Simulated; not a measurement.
## Molecular dynamics, with input and output: TiClF3 (part 1 of 2)

System: TiClF3.
Method: RHF/def2-SVP.

It belongs to a series of runs on one base structure; here: dynamics from the start. Figures and captions count atoms from 1; the log counts them from 0 in places.

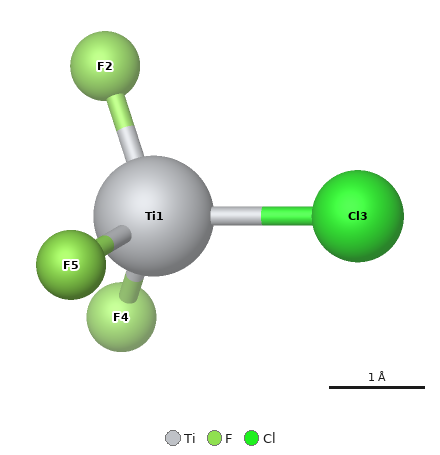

**Figure 1.** The starting structure (ball-and-stick view, seen at a tilt; atoms are numbered from 1 in the order of the input). Sticks mark near contacts. Bond lengths as drawn: Cl–Ti 2.19 Å and F–Ti 1.71 Å.

The input:
```yaml
crystal:
  periodic: [false, false, false]
  atoms:
    - { symbol: Ti, position_ang: [0.020514, 0.0, -0.006711] }
    - { symbol: F, position_ang: [0.005164, 0.0, 1.706444] }
    - { symbol: Cl, position_ang: [2.084536, 0.0, -0.736107] }
    - { symbol: F, position_ang: [-0.799557, 1.394417, -0.570813] }
    - { symbol: F, position_ang: [-0.799557, -1.394417, -0.570813] }
basis:
  gaussian: { orbitals: def2-SVP }
hamiltonian:
  xc: hf
md:
  timestep: 1.0
  n_steps: 150
  ensemble: nvt_langevin
  temperature: 50.0
  initial_velocities: maxwell_boltzmann
  seed: 124655
  friction: 0.02
```

Launched with:
```bash
dft run input.yaml --threads 1 --pin off --max-ram 2048MiB --backend cpu --events-out ev --progress --plain --runs-dir out
```

The program's output:
```
Engine: dft, x86_64-unknown-linux-gnu
Functional definition: HF
  exchange = exact_x
  correlation = 0
982 factors; integrals over basis functions are off by at most 2.7e-4 eV
mean field evaluation 1: about -43692.7415 eV, gradient 6.1e1 eV
mean field evaluation 2: about -43692.8327 eV, gradient 6.1e1 eV
mean field evaluation 4: about -43700.6868 eV, gradient 3.1e0 eV
mean field evaluation 8: about -43700.7465 eV, gradient 1.7e-1 eV
mean field -43700.74668508 eV, -1605.9728192468 hartree, gradient 7.0e-5 eV, S^2 0.000000; 0 other end points of the search recorded, 0 dependent functions left out
the calculation of the forces begins
reference -43700.74668508 eV, -1605.9728192468 hartree; 33, 33 occupied and 58, 58 virtual orbitals, 982 factors
md step     0: t =     0.00 fs  T =    40.0 K  F+E_penalty+E_count = -43700.74668508 eV  E_kin = 0.025852 eV  (39 SCF iters)
these checks for a lower state are left out or cut short: starts, cluster_reference, orbital_swaps, neighbouring_geometries, increment
982 factors; integrals over basis functions are off by at most 2.7e-4 eV
mean field evaluation 16: about -43700.7437 eV, gradient 1.3e0 eV
mean field -43700.74649124 eV, -1605.9728121234 hartree, gradient 1.6e-5 eV, S^2 0.000000; 0 other end points of the search recorded, 0 dependent functions left out
the calculation of the forces begins
reference -43700.74649124 eV, -1605.9728121234 hartree; 33, 33 occupied and 58, 58 virtual orbitals, 982 factors
md step     1: t =     1.00 fs  T =    41.0 K  F+E_penalty+E_count = -43700.74649124 eV  E_kin = 0.026526 eV  (41 SCF iters)
[... from here on the SCF iterations and repeated set-up lines of each step are left out, up to the last step ...]
md step     2: t =     2.00 fs  T =    44.7 K  F+E_penalty+E_count = -43700.74589963 eV  E_kin = 0.028916 eV  (41 SCF iters)
md step     3: t =     3.00 fs  T =    51.4 K  F+E_penalty+E_count = -43700.74488124 eV  E_kin = 0.033226 eV  (41 SCF iters)
md step     4: t =     4.00 fs  T =    53.3 K  F+E_penalty+E_count = -43700.74350444 eV  E_kin = 0.034427 eV  (40 SCF iters)
md step     5: t =     5.00 fs  T =    53.9 K  F+E_penalty+E_count = -43700.74185735 eV  E_kin = 0.034849 eV  (42 SCF iters)
md step     6: t =     6.00 fs  T =    52.3 K  F+E_penalty+E_count = -43700.73983885 eV  E_kin = 0.033827 eV  (41 SCF iters)
md step     7: t =     7.00 fs  T =    49.5 K  F+E_penalty+E_count = -43700.73760341 eV  E_kin = 0.032005 eV  (42 SCF iters)
md step     8: t =     8.00 fs  T =    48.2 K  F+E_penalty+E_count = -43700.73554615 eV  E_kin = 0.031128 eV  (41 SCF iters)
md step     9: t =     9.00 fs  T =    50.0 K  F+E_penalty+E_count = -43700.73408313 eV  E_kin = 0.032340 eV  (42 SCF iters)
md step    10: t =    10.00 fs  T =    56.3 K  F+E_penalty+E_count = -43700.73352019 eV  E_kin = 0.036405 eV  (42 SCF iters)
md step    11: t =    11.00 fs  T =    54.1 K  F+E_penalty+E_count = -43700.73360389 eV  E_kin = 0.034976 eV  (43 SCF iters)
md step    12: t =    12.00 fs  T =    45.7 K  F+E_penalty+E_count = -43700.73411427 eV  E_kin = 0.029531 eV  (42 SCF iters)
md step    13: t =    13.00 fs  T =    44.8 K  F+E_penalty+E_count = -43700.73523983 eV  E_kin = 0.028951 eV  (42 SCF iters)
md step    14: t =    14.00 fs  T =    46.7 K  F+E_penalty+E_count = -43700.73680382 eV  E_kin = 0.030158 eV  (43 SCF iters)
md step    15: t =    15.00 fs  T =    47.6 K  F+E_penalty+E_count = -43700.73843427 eV  E_kin = 0.030734 eV  (42 SCF iters)
md step    16: t =    16.00 fs  T =    50.7 K  F+E_penalty+E_count = -43700.73986586 eV  E_kin = 0.032790 eV  (42 SCF iters)
md step    17: t =    17.00 fs  T =    53.2 K  F+E_penalty+E_count = -43700.74093473 eV  E_kin = 0.034379 eV  (43 SCF iters)
md step    18: t =    18.00 fs  T =    51.6 K  F+E_penalty+E_count = -43700.74165328 eV  E_kin = 0.033375 eV  (65 SCF iters)
md step    19: t =    19.00 fs  T =    51.0 K  F+E_penalty+E_count = -43700.74191788 eV  E_kin = 0.032974 eV  (43 SCF iters)
md step    20: t =    20.00 fs  T =    48.3 K  F+E_penalty+E_count = -43700.74176195 eV  E_kin = 0.031222 eV  (41 SCF iters)
md step    21: t =    21.00 fs  T =    48.5 K  F+E_penalty+E_count = -43700.74122616 eV  E_kin = 0.031347 eV  (41 SCF iters)
md step    22: t =    22.00 fs  T =    53.1 K  F+E_penalty+E_count = -43700.74026872 eV  E_kin = 0.034332 eV  (41 SCF iters)
md step    23: t =    23.00 fs  T =    58.1 K  F+E_penalty+E_count = -43700.73879537 eV  E_kin = 0.037549 eV  (42 SCF iters)
md step    24: t =    24.00 fs  T =    61.4 K  F+E_penalty+E_count = -43700.73692605 eV  E_kin = 0.039683 eV  (41 SCF iters)
md step    25: t =    25.00 fs  T =    64.5 K  F+E_penalty+E_count = -43700.73489322 eV  E_kin = 0.041689 eV  (42 SCF iters)
md step    26: t =    26.00 fs  T =    57.8 K  F+E_penalty+E_count = -43700.73272541 eV  E_kin = 0.037373 eV  (42 SCF iters)
md step    27: t =    27.00 fs  T =    51.4 K  F+E_penalty+E_count = -43700.73090377 eV  E_kin = 0.033237 eV  (42 SCF iters)
md step    28: t =    28.00 fs  T =    53.4 K  F+E_penalty+E_count = -43700.72985221 eV  E_kin = 0.034530 eV  (40 SCF iters)
md step    29: t =    29.00 fs  T =    52.7 K  F+E_penalty+E_count = -43700.72952506 eV  E_kin = 0.034072 eV  (40 SCF iters)
md step    30: t =    30.00 fs  T =    52.9 K  F+E_penalty+E_count = -43700.72962044 eV  E_kin = 0.034188 eV  (40 SCF iters)
md step    31: t =    31.00 fs  T =    55.0 K  F+E_penalty+E_count = -43700.72996148 eV  E_kin = 0.035561 eV  (41 SCF iters)
md step    32: t =    32.00 fs  T =    53.2 K  F+E_penalty+E_count = -43700.73054468 eV  E_kin = 0.034384 eV  (42 SCF iters)
md step    33: t =    33.00 fs  T =    49.1 K  F+E_penalty+E_count = -43700.73132510 eV  E_kin = 0.031751 eV  (43 SCF iters)
md step    34: t =    34.00 fs  T =    44.4 K  F+E_penalty+E_count = -43700.73209089 eV  E_kin = 0.028706 eV  (43 SCF iters)
md step    35: t =    35.00 fs  T =    43.7 K  F+E_penalty+E_count = -43700.73275269 eV  E_kin = 0.028267 eV  (42 SCF iters)
md step    36: t =    36.00 fs  T =    54.9 K  F+E_penalty+E_count = -43700.73359930 eV  E_kin = 0.035470 eV  (43 SCF iters)
md step    37: t =    37.00 fs  T =    56.6 K  F+E_penalty+E_count = -43700.73441412 eV  E_kin = 0.036587 eV  (43 SCF iters)
md step    38: t =    38.00 fs  T =    61.2 K  F+E_penalty+E_count = -43700.73494270 eV  E_kin = 0.039570 eV  (43 SCF iters)
md step    39: t =    39.00 fs  T =    66.7 K  F+E_penalty+E_count = -43700.73526932 eV  E_kin = 0.043121 eV  (42 SCF iters)
md step    40: t =    40.00 fs  T =    58.8 K  F+E_penalty+E_count = -43700.73521709 eV  E_kin = 0.038029 eV  (42 SCF iters)
md step    41: t =    41.00 fs  T =    57.8 K  F+E_penalty+E_count = -43700.73471824 eV  E_kin = 0.037386 eV  (42 SCF iters)
md step    42: t =    42.00 fs  T =    53.1 K  F+E_penalty+E_count = -43700.73393834 eV  E_kin = 0.034342 eV  (43 SCF iters)
md step    43: t =    43.00 fs  T =    61.5 K  F+E_penalty+E_count = -43700.73310554 eV  E_kin = 0.039726 eV  (43 SCF iters)
md step    44: t =    44.00 fs  T =    67.8 K  F+E_penalty+E_count = -43700.73227623 eV  E_kin = 0.043840 eV  (43 SCF iters)
md step    45: t =    45.00 fs  T =    71.1 K  F+E_penalty+E_count = -43700.73166351 eV  E_kin = 0.045970 eV  (43 SCF iters)
md step    46: t =    46.00 fs  T =    64.2 K  F+E_penalty+E_count = -43700.73148458 eV  E_kin = 0.041504 eV  (43 SCF iters)
md step    47: t =    47.00 fs  T =    57.9 K  F+E_penalty+E_count = -43700.73158171 eV  E_kin = 0.037435 eV  (42 SCF iters)
md step    48: t =    48.00 fs  T =    64.4 K  F+E_penalty+E_count = -43700.73178603 eV  E_kin = 0.041592 eV  (43 SCF iters)
md step    49: t =    49.00 fs  T =    60.4 K  F+E_penalty+E_count = -43700.73205615 eV  E_kin = 0.039022 eV  (66 SCF iters)
md step    50: t =    50.00 fs  T =    75.8 K  F+E_penalty+E_count = -43700.73250356 eV  E_kin = 0.049002 eV  (43 SCF iters)
md step    51: t =    51.00 fs  T =    73.2 K  F+E_penalty+E_count = -43700.73310908 eV  E_kin = 0.047312 eV  (43 SCF iters)
md step    52: t =    52.00 fs  T =    72.4 K  F+E_penalty+E_count = -43700.73358514 eV  E_kin = 0.046772 eV  (42 SCF iters)
md step    53: t =    53.00 fs  T =    74.2 K  F+E_penalty+E_count = -43700.73383458 eV  E_kin = 0.047978 eV  (43 SCF iters)
md step    54: t =    54.00 fs  T =    70.7 K  F+E_penalty+E_count = -43700.73392500 eV  E_kin = 0.045700 eV  (42 SCF iters)
md step    55: t =    55.00 fs  T =    62.2 K  F+E_penalty+E_count = -43700.73364786 eV  E_kin = 0.040173 eV  (42 SCF iters)
md step    56: t =    56.00 fs  T =    79.4 K  F+E_penalty+E_count = -43700.73296770 eV  E_kin = 0.051327 eV  (41 SCF iters)
md step    57: t =    57.00 fs  T =    73.4 K  F+E_penalty+E_count = -43700.73216204 eV  E_kin = 0.047427 eV  (41 SCF iters)
md step    58: t =    58.00 fs  T =    70.4 K  F+E_penalty+E_count = -43700.73145824 eV  E_kin = 0.045515 eV  (42 SCF iters)
md step    59: t =    59.00 fs  T =    66.1 K  F+E_penalty+E_count = -43700.73092495 eV  E_kin = 0.042751 eV  (42 SCF iters)
md step    60: t =    60.00 fs  T =    58.8 K  F+E_penalty+E_count = -43700.73036723 eV  E_kin = 0.038011 eV  (40 SCF iters)
md step    61: t =    61.00 fs  T =    62.2 K  F+E_penalty+E_count = -43700.72971605 eV  E_kin = 0.040231 eV  (41 SCF iters)
md step    62: t =    62.00 fs  T =    62.4 K  F+E_penalty+E_count = -43700.72922791 eV  E_kin = 0.040341 eV  (41 SCF iters)
md step    63: t =    63.00 fs  T =    62.3 K  F+E_penalty+E_count = -43700.72892285 eV  E_kin = 0.040275 eV  (40 SCF iters)
md step    64: t =    64.00 fs  T =    54.5 K  F+E_penalty+E_count = -43700.72874548 eV  E_kin = 0.035248 eV  (40 SCF iters)
md step    65: t =    65.00 fs  T =    45.8 K  F+E_penalty+E_count = -43700.72885715 eV  E_kin = 0.029622 eV  (40 SCF iters)
md step    66: t =    66.00 fs  T =    58.9 K  F+E_penalty+E_count = -43700.72937630 eV  E_kin = 0.038082 eV  (42 SCF iters)
md step    67: t =    67.00 fs  T =    63.4 K  F+E_penalty+E_count = -43700.73012040 eV  E_kin = 0.040954 eV  (42 SCF iters)
md step    68: t =    68.00 fs  T =    57.9 K  F+E_penalty+E_count = -43700.73084257 eV  E_kin = 0.037408 eV  (43 SCF iters)
md step    69: t =    69.00 fs  T =    51.8 K  F+E_penalty+E_count = -43700.73139101 eV  E_kin = 0.033470 eV  (43 SCF iters)
md step    70: t =    70.00 fs  T =    55.4 K  F+E_penalty+E_count = -43700.73188400 eV  E_kin = 0.035802 eV  (43 SCF iters)
md step    71: t =    71.00 fs  T =    58.3 K  F+E_penalty+E_count = -43700.73230809 eV  E_kin = 0.037696 eV  (43 SCF iters)
md step    72: t =    72.00 fs  T =    58.7 K  F+E_penalty+E_count = -43700.73259330 eV  E_kin = 0.037927 eV  (42 SCF iters)
md step    73: t =    73.00 fs  T =    57.4 K  F+E_penalty+E_count = -43700.73288305 eV  E_kin = 0.037066 eV  (42 SCF iters)
md step    74: t =    74.00 fs  T =    52.7 K  F+E_penalty+E_count = -43700.73314259 eV  E_kin = 0.034045 eV  (42 SCF iters)
md step    75: t =    75.00 fs  T =    54.7 K  F+E_penalty+E_count = -43700.73330219 eV  E_kin = 0.035341 eV  (42 SCF iters)
md step    76: t =    76.00 fs  T =    59.8 K  F+E_penalty+E_count = -43700.73333231 eV  E_kin = 0.038642 eV  (42 SCF iters)
md step    77: t =    77.00 fs  T =    56.9 K  F+E_penalty+E_count = -43700.73316969 eV  E_kin = 0.036780 eV  (43 SCF iters)
md step    78: t =    78.00 fs  T =    56.0 K  F+E_penalty+E_count = -43700.73296722 eV  E_kin = 0.036173 eV  (43 SCF iters)
md step    79: t =    79.00 fs  T =    54.4 K  F+E_penalty+E_count = -43700.73285330 eV  E_kin = 0.035183 eV  (41 SCF iters)
md step    80: t =    80.00 fs  T =    54.6 K  F+E_penalty+E_count = -43700.73269298 eV  E_kin = 0.035298 eV  (41 SCF iters)
md step    81: t =    81.00 fs  T =    52.2 K  F+E_penalty+E_count = -43700.73247056 eV  E_kin = 0.033763 eV  (64 SCF iters)
md step    82: t =    82.00 fs  T =    42.9 K  F+E_penalty+E_count = -43700.73212675 eV  E_kin = 0.027700 eV  (42 SCF iters)
md step    83: t =    83.00 fs  T =    44.4 K  F+E_penalty+E_count = -43700.73159648 eV  E_kin = 0.028702 eV  (41 SCF iters)
md step    84: t =    84.00 fs  T =    47.3 K  F+E_penalty+E_count = -43700.73101517 eV  E_kin = 0.030595 eV  (42 SCF iters)
md step    85: t =    85.00 fs  T =    45.9 K  F+E_penalty+E_count = -43700.73045709 eV  E_kin = 0.029658 eV  (41 SCF iters)
md step    86: t =    86.00 fs  T =    53.0 K  F+E_penalty+E_count = -43700.72999633 eV  E_kin = 0.034257 eV  (42 SCF iters)
md step    87: t =    87.00 fs  T =    43.4 K  F+E_penalty+E_count = -43700.72968777 eV  E_kin = 0.028024 eV  (41 SCF iters)
md step    88: t =    88.00 fs  T =    39.2 K  F+E_penalty+E_count = -43700.72945650 eV  E_kin = 0.025313 eV  (42 SCF iters)
md step    89: t =    89.00 fs  T =    33.9 K  F+E_penalty+E_count = -43700.72936214 eV  E_kin = 0.021884 eV  (42 SCF iters)
md step    90: t =    90.00 fs  T =    34.3 K  F+E_penalty+E_count = -43700.72939382 eV  E_kin = 0.022197 eV  (41 SCF iters)
md step    91: t =    91.00 fs  T =    38.8 K  F+E_penalty+E_count = -43700.72937055 eV  E_kin = 0.025100 eV  (41 SCF iters)
md step    92: t =    92.00 fs  T =    39.2 K  F+E_penalty+E_count = -43700.72925318 eV  E_kin = 0.025352 eV  (42 SCF iters)
md step    93: t =    93.00 fs  T =    43.6 K  F+E_penalty+E_count = -43700.72906825 eV  E_kin = 0.028203 eV  (41 SCF iters)
md step    94: t =    94.00 fs  T =    43.5 K  F+E_penalty+E_count = -43700.72888920 eV  E_kin = 0.028138 eV  (42 SCF iters)
md step    95: t =    95.00 fs  T =    47.8 K  F+E_penalty+E_count = -43700.72877341 eV  E_kin = 0.030867 eV  (42 SCF iters)
md step    96: t =    96.00 fs  T =    49.4 K  F+E_penalty+E_count = -43700.72869962 eV  E_kin = 0.031927 eV  (42 SCF iters)
md step    97: t =    97.00 fs  T =    46.9 K  F+E_penalty+E_count = -43700.72863335 eV  E_kin = 0.030327 eV  (42 SCF iters)
md step    98: t =    98.00 fs  T =    51.4 K  F+E_penalty+E_count = -43700.72865664 eV  E_kin = 0.033230 eV  (42 SCF iters)
md step    99: t =    99.00 fs  T =    50.0 K  F+E_penalty+E_count = -43700.72859547 eV  E_kin = 0.032316 eV  (43 SCF iters)
md step   100: t =   100.00 fs  T =    51.9 K  F+E_penalty+E_count = -43700.72825198 eV  E_kin = 0.033569 eV  (43 SCF iters)
md step   101: t =   101.00 fs  T =    50.0 K  F+E_penalty+E_count = -43700.72769353 eV  E_kin = 0.032299 eV  (43 SCF iters)
md step   102: t =   102.00 fs  T =    50.6 K  F+E_penalty+E_count = -43700.72704142 eV  E_kin = 0.032691 eV  (42 SCF iters)
md step   103: t =   103.00 fs  T =    45.8 K  F+E_penalty+E_count = -43700.72636950 eV  E_kin = 0.029585 eV  (43 SCF iters)
md step   104: t =   104.00 fs  T =    40.4 K  F+E_penalty+E_count = -43700.72556969 eV  E_kin = 0.026102 eV  (43 SCF iters)
md step   105: t =   105.00 fs  T =    43.0 K  F+E_penalty+E_count = -43700.72460886 eV  E_kin = 0.027790 eV  (43 SCF iters)
md step   106: t =   106.00 fs  T =    51.0 K  F+E_penalty+E_count = -43700.72349248 eV  E_kin = 0.032981 eV  (42 SCF iters)
md step   107: t =   107.00 fs  T =    55.9 K  F+E_penalty+E_count = -43700.72228521 eV  E_kin = 0.036127 eV  (43 SCF iters)
md step   108: t =   108.00 fs  T =    55.4 K  F+E_penalty+E_count = -43700.72115414 eV  E_kin = 0.035794 eV  (43 SCF iters)
md step   109: t =   109.00 fs  T =    65.0 K  F+E_penalty+E_count = -43700.71997643 eV  E_kin = 0.042031 eV  (43 SCF iters)
md step   110: t =   110.00 fs  T =    63.0 K  F+E_penalty+E_count = -43700.71857565 eV  E_kin = 0.040716 eV  (42 SCF iters)
md step   111: t =   111.00 fs  T =    64.3 K  F+E_penalty+E_count = -43700.71710092 eV  E_kin = 0.041532 eV  (42 SCF iters)
md step   112: t =   112.00 fs  T =    62.0 K  F+E_penalty+E_count = -43700.71574114 eV  E_kin = 0.040060 eV  (65 SCF iters)
md step   113: t =   113.00 fs  T =    65.5 K  F+E_penalty+E_count = -43700.71494047 eV  E_kin = 0.042331 eV  (42 SCF iters)
md step   114: t =   114.00 fs  T =    61.2 K  F+E_penalty+E_count = -43700.71501937 eV  E_kin = 0.039524 eV  (43 SCF iters)
md step   115: t =   115.00 fs  T =    52.1 K  F+E_penalty+E_count = -43700.71540888 eV  E_kin = 0.033679 eV  (43 SCF iters)
md step   116: t =   116.00 fs  T =    53.9 K  F+E_penalty+E_count = -43700.71568996 eV  E_kin = 0.034807 eV  (42 SCF iters)
md step   117: t =   117.00 fs  T =    58.1 K  F+E_penalty+E_count = -43700.71628224 eV  E_kin = 0.037561 eV  (42 SCF iters)
md step   118: t =   118.00 fs  T =    73.7 K  F+E_penalty+E_count = -43700.71724491 eV  E_kin = 0.047606 eV  (42 SCF iters)
md step   119: t =   119.00 fs  T =    64.2 K  F+E_penalty+E_count = -43700.71847630 eV  E_kin = 0.041490 eV  (43 SCF iters)
md step   120: t =   120.00 fs  T =    66.9 K  F+E_penalty+E_count = -43700.71998694 eV  E_kin = 0.043212 eV  (42 SCF iters)
md step   121: t =   121.00 fs  T =    84.6 K  F+E_penalty+E_count = -43700.72153451 eV  E_kin = 0.054689 eV  (41 SCF iters)
md step   122: t =   122.00 fs  T =    83.1 K  F+E_penalty+E_count = -43700.72308006 eV  E_kin = 0.053736 eV  (42 SCF iters)
md step   123: t =   123.00 fs  T =    92.8 K  F+E_penalty+E_count = -43700.72458078 eV  E_kin = 0.059967 eV  (42 SCF iters)
md step   124: t =   124.00 fs  T =    89.1 K  F+E_penalty+E_count = -43700.72571608 eV  E_kin = 0.057593 eV  (42 SCF iters)
md step   125: t =   125.00 fs  T =    95.6 K  F+E_penalty+E_count = -43700.72627959 eV  E_kin = 0.061771 eV  (41 SCF iters)
```

The run behind this (5 atoms in its input) took 5.4 min of wall time on one thread of Intel Xeon Platinum 8375C (Ice Lake), with a peak memory of 0.2 GiB. The host was shared, so the time is rough. The program was a development build.
